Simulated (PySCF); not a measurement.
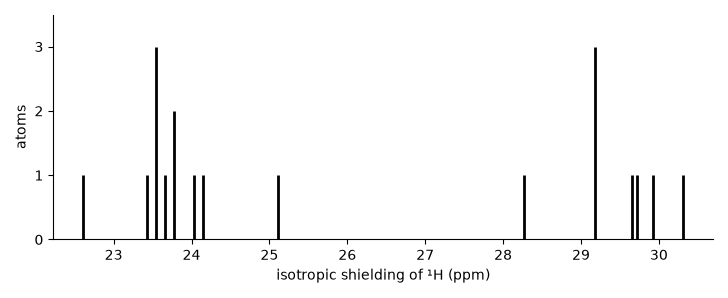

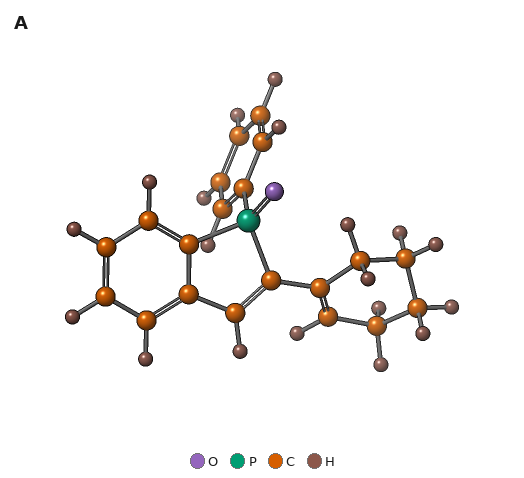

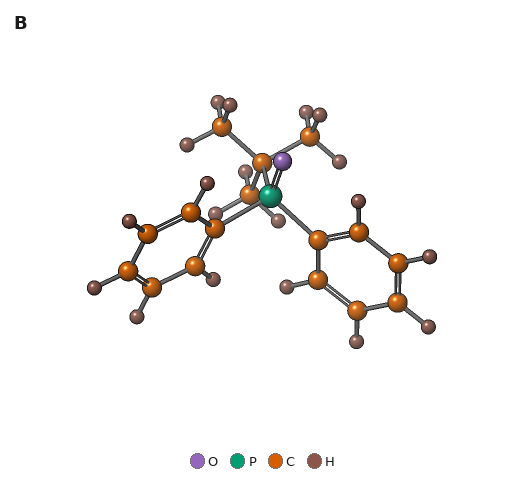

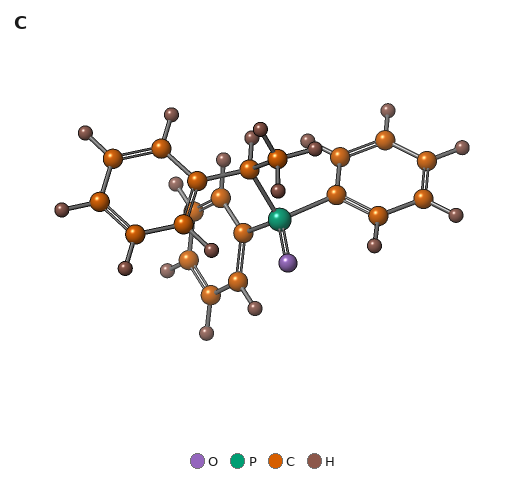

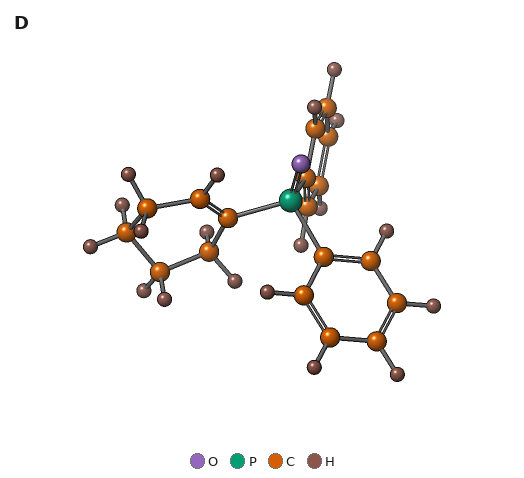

The sticks are computed shieldings of one of the molecules, for one fixed geometry (PBE0-D3(BJ)/def2-SVP) without averaging over rotations. Low shielding means a high chemical shift. Method: GIAO PBE0/pcSseg-1 NMR shielding, non-relativistic, IEF-PCM chloroform (PySCF 2.14.0).

Which molecule gives this pattern?

A, `O=[P@@]1(c2ccccc2)C(C2=CCCCC2)=Cc2ccccc21`. Its 19 H atoms give lines at 22.61, 23.42, 23.55 (3 atoms), 23.66, 23.77 (2 atoms), 24.03, 24.15, 25.11, 28.27, 29.17 (3 atoms), 29.65, 29.72, 29.92, 30.31 ppm.

Time and hardware: 4 timed runs behind this (PBE0/pcSseg-1 NMR shielding; inputs of 37 to 41 atoms) needed 24 to 67 s of wall time each, on 4 threads of various Arm Neoverse processors. The hosts were shared, so the times are rough.
